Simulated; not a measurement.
# One crystal, many levels of theory: BiP (buckled honeycomb monolayer), part 2 of 2

Aim: the gap of BiP (buckled honeycomb monolayer) at several levels of theory on one structure, with the time that each takes.

Density functionals, hybrids and G0W0, plane waves, PAW. Known limits of the many-body steps: finite bands, screening cutoff and k mesh; no spin-orbit coupling in G0W0; screening cutoff under 40 eV in some runs; crude mesh.

So far. Step 5 (HSE06 on the 6×6×1 mesh): Over mesh and listed points the gap is 2.037 eV, from k = Γ to k = (0.300, 0.000, 0.000). The least direct gap found is 2.199 eV, at k = Γ. HSE06 against PBEsol: 2.037 − 1.429 = +0.608 eV, with the same mesh, files and cutoff, and both edges at the same k points. Step 6 (PBE0 on the 6×6×1 mesh): Over mesh and listed points the gap is 2.670 eV, from k = Γ to k = (0.300, 0.000, 0.000). The least direct gap found is 2.830 eV, at k = Γ.

In doubt: masses and optical values from hybrid runs of this build are listed as unsure, which bears on the screening that GW takes from such a start.

## 7. G0W0@PBEsol, 6×6×1 mesh, 641 empty bands, screening to 90 eV, PAW set soft_1 files

G0W0 replaces the xc potential by a self-energy built once from the orbitals of the start. Levels are corrected in the window of bands that the input names, at points of the mesh.

This step: G0W0 on PBEsol, plane waves, PAW; PAW set soft_1.

Input file input.yaml:

```yaml
crystal:
  lattice:
    - [3.8173747469, 0.0, 0.0]
    - [-1.9086873734, 3.3059435066, 0.0]
    - [0.0, 0.0, 26.2]
  atoms:
    - { symbol: P, position: [0.3333333333, 0.6666666667, 0.4718319318] }
    - { symbol: Bi, position: [0.6666666667, 0.3333333333, 0.5281680682] }
  periodic: [true, true, false]
kpoints:
  mp_grid: { grid: [6, 6, 1] }
hamiltonian:
  xc: pbesol
  pseudopotentials: { kind: paw, paw: { folder: soft_1 }, xc_functional: pbe }
scf:
  occupations: { method: fixed }
  convergence: { dr2_threshold: 1.0e-10 }
gw:
  n_empty_bands: 641
  ecut_chi: 90.0
  qp_bands: [v2, c2]
  qp_kpoints: band_edges
  screening: { model: contour_deformation }
```

On the command line:

```console
$ dft run input.yaml --threads 4 --pin off --max-ram 17510MiB --backend cpu --events-out ev --progress --plain --runs-dir out
```

Numbers of over 12 decimals in the logs are rounded to 6 here.

The log of the run:

```text
[...]
Crystal: 2 atoms, lattice volume = 330.645 Å³
Basis set: ecut = 420 eV, 6459 PW (Γ)
Bands: 14, of which v1, the nominal top of the filled ones, is band 10 counted from 1 (9 counted from 0)
Symmetry: 6 space group operations
[...]
k-points: 7 of 36 (time reversal used)
[...]
1    12     -1.6062    -7.5904    -3.5917   -11.5421  0.7247    -1.2395    -1.2463  root
[...]
6     9     -7.0376   -15.1183     1.9744   -12.6670  0.6421    -7.5360    -7.5145  root
     6    10     -6.9424   -15.0567     1.6033   -12.9192  0.6786    -7.4947    -7.4766  root
     6    11     -3.3568    -7.4131    -3.1825   -10.9353  0.7170    -3.0122    -3.0172  root
     6    12     -1.4357    -7.1348    -3.9177   -11.3693  0.6890    -1.1150    -1.1190  root
[key lines of the parts left out:]
SCF converged after 12 iterations
Free energy (F): -12983.855561 eV
Fermi energy:    -5.146236 eV
```

Wall time 7.2 min (4 threads of Arm Neoverse V1, shared host); peak memory 7.3 GiB.

Numbers from this step:

| Property | Result |
| --- | --- |
| bands summed | 651 |
| plane waves in the screening matrix | 587 |
| G0W0 gap over the corrected points | 2.195 eV |
| k of the valence top | 0, 0, 0 |
| k of the conduction bottom | 0, 0.3333, 0 |
| starting gap on the mesh | 1.439 eV |
| Z at the valence top | 0.7025 |
| Z at the conduction bottom | 0.7234 |
| least direct G0W0 gap over the corrected points | 2.364 eV |

Over all 7 irreducible mesh points the G0W0 gap is 2.195 eV, from k = Γ to k = (0.000, 0.333, 0.000). The PBEsol gap of this run on the mesh is 1.439 eV. The two states that bound the G0W0 gap lie that far apart at the start, so the correction of the gap is 2.195 − 1.439 = +0.756 eV.

## 8. G0W0@HSE06, 6×6×1 mesh, 297 empty bands, screening to 54 eV, PAW set soft_1 files

This step: G0W0 on HSE06, plane waves, PAW; PAW set soft_1.

input.yaml, the sections that differ from step 7:

```yaml
hamiltonian:
  xc: hse06
  pseudopotentials: { kind: paw, paw: { folder: soft_1 } }
scf:
  occupations: { method: fixed }
gw:
  n_empty_bands: 297
  ecut_chi: 54.0
  qp_bands: [v2, c2]
  qp_kpoints: band_edges
  screening: { model: contour_deformation }
# crystal, kpoints: as in step 7
```

The log of the run:

```text
[...]
Crystal: 2 atoms, lattice volume = 330.645 Å³
Basis set: ecut = 420 eV, 6459 PW (Γ)
Bands: 14, of which v1, the nominal top of the filled ones, is band 10 counted from 1 (9 counted from 0)
Symmetry: 6 space group operations
[...]
k-points: 7 of 36 (time reversal used)
[...]
1    11     -2.8315    -8.3739    -2.8942   -11.7613  0.7659    -2.3318    -2.3383  root
     1    12     -1.2782    -6.0979    -2.8225    -9.2492  0.7729    -0.9457    -0.9494  root
[...]
6     9     -7.6082   -15.1828     1.8961   -13.2028  0.7005    -7.6924    -7.6920  root
     6    10     -7.4387   -15.1080     1.5732   -13.3650  0.7303    -7.6094    -7.6085  root
     6    11     -3.0883    -7.1736    -2.8526   -10.4263  0.7622    -2.6841    -2.6882  root
     6    12     -1.0279    -6.7945    -3.4083   -10.5188  0.7309    -0.7064    -0.7119  root
[key lines of the parts left out:]
Free energy (F): -13158.432256 eV
Fermi energy:    -5.495008 eV
```

Wall time 4.3 min (4 threads); peak memory 2 GiB; 16 min of CPU time.

Numbers from this step:

* bands summed: 307
* plane waves in the screening matrix: 283
* G0W0 gap over the corrected points: 2.504 eV
* k of the valence top: 0, 0, 0
* k of the conduction bottom: 0, 0.3333, 0
* starting gap on the mesh: 2.037 eV
* Z at the valence top: 0.7498
* Z at the conduction bottom: 0.7690
* least direct G0W0 gap over the corrected points: 2.740 eV

Over all 7 irreducible mesh points the G0W0 gap is 2.504 eV, from k = Γ to k = (0.000, 0.333, 0.000). The HSE06 gap of this run on the mesh is 2.037 eV. The two states that bound the G0W0 gap lie that far apart at the start, so the correction of the gap is 2.504 − 2.037 = +0.467 eV. G0W0@HSE06 against G0W0@PBEsol with 307 bands (a further run, in the table below): 2.504 − 2.090 = +0.414 eV, with the same mesh, files and cutoffs, and both edges at the same k points.

## 9. The ladder

Each gap is the least one over the points named; times are wall times on shared hosts, not benchmarks. A G0W0 time includes the run's own self-consistent start. Runs with listed points see these and the mesh alone, so an edge that moves elsewhere is missed. Rows marked * are further runs, not shown as steps, whose inputs differ from the G0W0 step on the same start in the columns given; solver thresholds can differ too.

| level | mesh | files, cutoff | bands summed, screening | points | gap (eV) | valence top | conduction bottom | least direct gap (eV) | time |
| --- | --- | --- | --- | --- | --- | --- | --- | --- | --- |
| PBEsol | 6×6×1 | soft_1 PAW, 420 eV | - | mesh and path | 1.429 | Γ | (0.300, 0.000, 0.000) | 1.508 | 3.1 s |
| PBEsol+SOC | 9×9×1 | soft_1 PAW, 420 eV | - | mesh and path | 1.065 | Γ | (0.300, 0.000, 0.000) | 1.272 | 21 s |
| r2SCAN | 9×9×1 | soft_1 PAW, 500 eV | - | mesh and listed points | 1.752 | Γ | (0.300, 0.000, 0.000) | 1.924 | 8.1 s |
| HSE06 | 6×6×1 | soft_1 PAW, 420 eV | - | mesh and listed points | 2.037 | Γ | (0.300, 0.000, 0.000) | 2.199 | 56 s |
| PBE0 | 6×6×1 | soft_1 PAW, 420 eV | - | mesh and listed points | 2.670 | Γ | (0.300, 0.000, 0.000) | 2.830 | 56 s |
| G0W0@PBEsol* | 6×6×1 | soft_1 PAW, 420 eV | 115, 27 eV | all 7 irreducible mesh points | 1.940 | Γ | (0.000, 0.333, 0.000) | 2.168 | 19 s |
| G0W0@PBEsol* | 6×6×1 | soft_1 PAW, 420 eV | 307, 54 eV | all 7 irreducible mesh points | 2.090 | Γ | (0.000, 0.333, 0.000) | 2.292 | 84 s |
| G0W0@PBEsol | 6×6×1 | soft_1 PAW, 420 eV | 651, 90 eV | all 7 irreducible mesh points | 2.195 | Γ | (0.000, 0.333, 0.000) | 2.364 | 7.2 min |
| G0W0@PBEsol* | 9×9×1 | soft_1 PAW, 420 eV | 307, 54 eV | 10 of 12 irreducible mesh points | 2.177 | Γ | (0.000, 0.333, 0.000) | 2.370 | 4.1 min |
| G0W0@PBEsol* | 3×3×1 | soft_1 PAW, 420 eV | 307, 54 eV | all 3 irreducible mesh points | 1.684 | Γ | (0.000, 0.333, 0.000) | 1.891 | 25 s |
| G0W0@HSE06 | 6×6×1 | soft_1 PAW, 420 eV | 307, 54 eV | all 7 irreducible mesh points | 2.504 | Γ | (0.000, 0.333, 0.000) | 2.740 | 4.3 min |

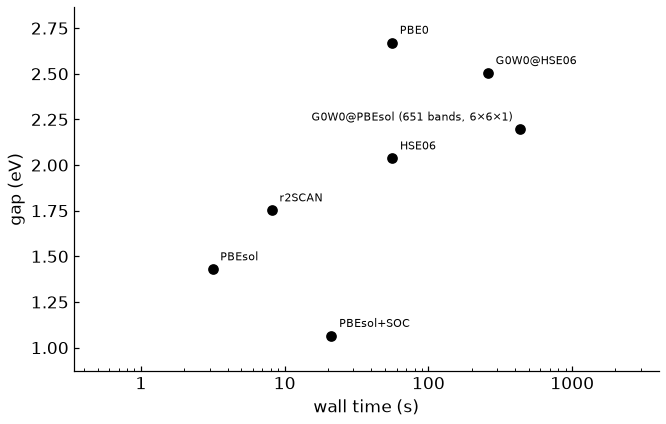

Gap against wall time for the runs shown as steps.

## 10. Results

```json
{
  "PBEsol, over mesh and path": "1.429 eV",
  "PBEsol+SOC, over mesh and path": "1.065 eV",
  "r2SCAN, over mesh and listed points": "1.752 eV",
  "HSE06, over mesh and listed points": "2.037 eV",
  "PBE0, over mesh and listed points": "2.670 eV",
  "G0W0@PBEsol (651 bands, 6×6×1), over all 7 irreducible mesh points": "2.195 eV",
  "G0W0@HSE06, over all 7 irreducible mesh points": "2.504 eV",
  "known limits": "finite bands, screening cutoff and k mesh; no spin-orbit coupling in G0W0; screening cutoff under 40 eV in some runs; crude mesh"
}
```

**Reading.** The rows run from 1.065 eV (PBEsol+SOC) to 2.670 eV (PBE0). They differ in mesh, plane-wave cutoff, bands and screening cutoff of G0W0 and the points over which the gap was sought as well as in level, so only pairs that share these are like for like. HSE06 against PBEsol: 2.037 − 1.429 = +0.608 eV, with the same mesh, files and cutoff, and both edges at the same k points. PBE0 against HSE06: 2.670 − 2.037 = +0.633 eV, with the same mesh, files and cutoff, and both edges at the same k points. G0W0@HSE06 against G0W0@PBEsol with 307 bands: 2.504 − 2.090 = +0.414 eV, with the same mesh, files and cutoffs, and both edges at the same k points. G0W0@PBEsol (651 bands, 6×6×1) moves the gap of its own start on the mesh by 2.195 − 1.439 = +0.756 eV, between the same two levels. Over mesh and path, PBEsol puts the conduction bottom at k = (0.300, 0.000, 0.000), where no G0W0 correction was computed. The G0W0 gap over the whole zone is therefore not known from this run; at its settings it can only be equal to or under the 2.195 eV found, and no correction is carried over from another point. For the start itself the gap is 1.429 eV over mesh and path and 1.439 eV on the mesh of the G0W0 run. G0W0@HSE06 moves the gap of its own start on the mesh by 2.504 − 2.037 = +0.467 eV, between the same two levels. Over mesh and listed points, HSE06 puts the conduction bottom at k = (0.300, 0.000, 0.000), which is no corrected point. The start's gap on the mesh of the G0W0 run, 2.037 eV, is no wider than the 2.037 eV found there, so it is not shown that this mesh misses an edge. Levels at other points were not corrected, so a lower G0W0 gap elsewhere in the zone is not ruled out. What spin-orbit coupling does to the G0W0 levels was not computed, so no sum with the G0W0 gap is formed. For G0W0@PBEsol: from 115 bands and 27 eV to 651 bands and 90 eV the gap moves by 2.195 − 1.940 = +0.255 eV (rung by rung 1.940, 2.090, 2.195 eV); bands and screening cutoff rise together, so their parts are not told apart. A line in one over the bands through the two highest rungs gives 2.195 + (2.195 − 2.090) × 307 / (651 − 307) = 2.289 eV, and through the pair below 2.090 + (2.090 − 1.940) × 115 / (307 − 115) = 2.180 eV. The two differ by 0.109 eV, not under the 0.030 eV asked, so the law does not hold well over these rungs and the limit is not known. The other G0W0 rows are shown at one basis each (307 bands), so their distance from the limit is not known here. With the 9×9×1 mesh in place of the 6×6×1 mesh and all else as in the G0W0@PBEsol row with 307 bands, the gap differs by 2.177 − 2.090 = +0.087 eV, and that of the start by 1.445 − 1.439 = +0.006 eV. With the 3×3×1 mesh in place of the 6×6×1 mesh and all else as in the G0W0@PBEsol row with 307 bands, the gap differs by 1.684 − 2.090 = −0.406 eV, and that of the start by 1.377 − 1.439 = −0.062 eV. The G0W0 runs are scalar-relativistic. G0W0 is shown with one set of atomic data (soft_1 PAW), so the error from the files is not known here. A screening cutoff under 40 eV is crude: G0W0@PBEsol with 115 bands at 27 eV. The 3×3×1 mesh is crude for this cell: the images of its supercell lie only 11 Å apart. Failed or unusable runs of this series, left out of the table: G0W0@PBEsol (6×6×1 mesh, soft_1 PAW files, 420 eV, 1177 empty bands) reached its time limit after 25 min.

[Paths, hosts, dates, memory and timing lines, banners, echoed tables and standing remarks are left out of the program output.]

[Logs are printed without paths, hosts, clocks, repeated set-up lines and the standing remarks that a program may print on its own settings, such as how far it seeks lower states.]

[Runs of the session that timed out or met a known fault of the program may be left out.]

[Cells called generated may have been cut or substituted from an entry of the Crystallography Open Database or the Materials Project.]

[Hosts, paths, dates, database ids (printed as entryN), source tags and the programs' standing remarks are cut or masked in the printed files.]
